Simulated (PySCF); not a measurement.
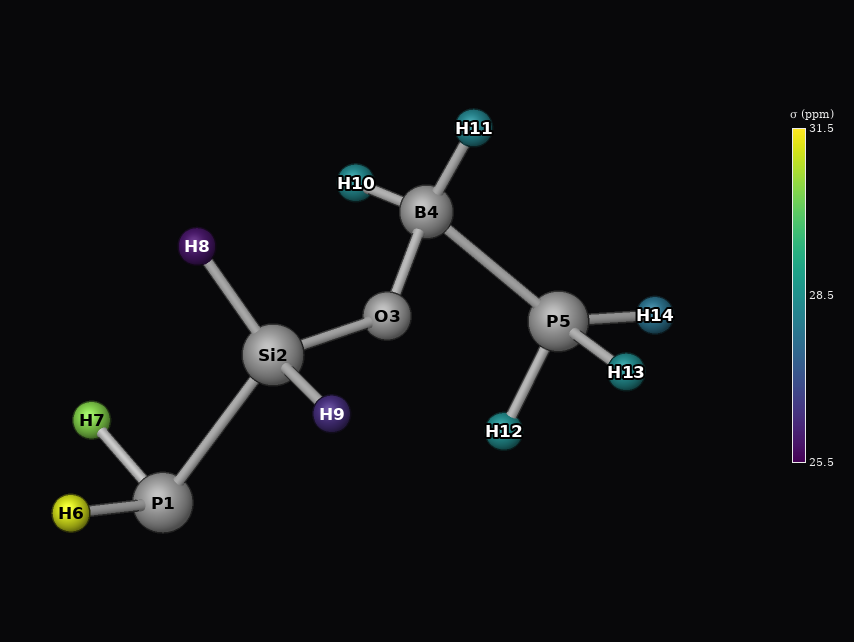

Atoms are coloured by their isotropic NMR shieldings (H only, the others grey). Geometry: an image of a reaction path computed with GFN2-xTB, not a minimum. Properties computed with GIAO PBE0/pcSseg-1 NMR shielding, non-relativistic, gas phase (PySCF 2.14.0).

Q: Which H atom is the most shielded (lowest chemical shift)?

A: H6 (31.12 ppm).

Q: Which H atom is the least shielded (highest chemical shift)?

A: H8 (25.86 ppm).

Q: How wide is the range of H shifts?

A: 5.26 ppm.

List the isotropic NMR shieldings of the H atoms.

```
atom  σ (ppm)
  H6    31.12
  H7    30.39
  H8    25.86
  H9    26.30
 H10    28.30
 H11    28.20
 H12    28.39
 H13    28.38
 H14    27.76
```

Time and hardware: the PBE0/pcSseg-1 NMR shielding run behind this (14 atoms in its input) needed 15 s of wall time on one thread (processor not recorded).
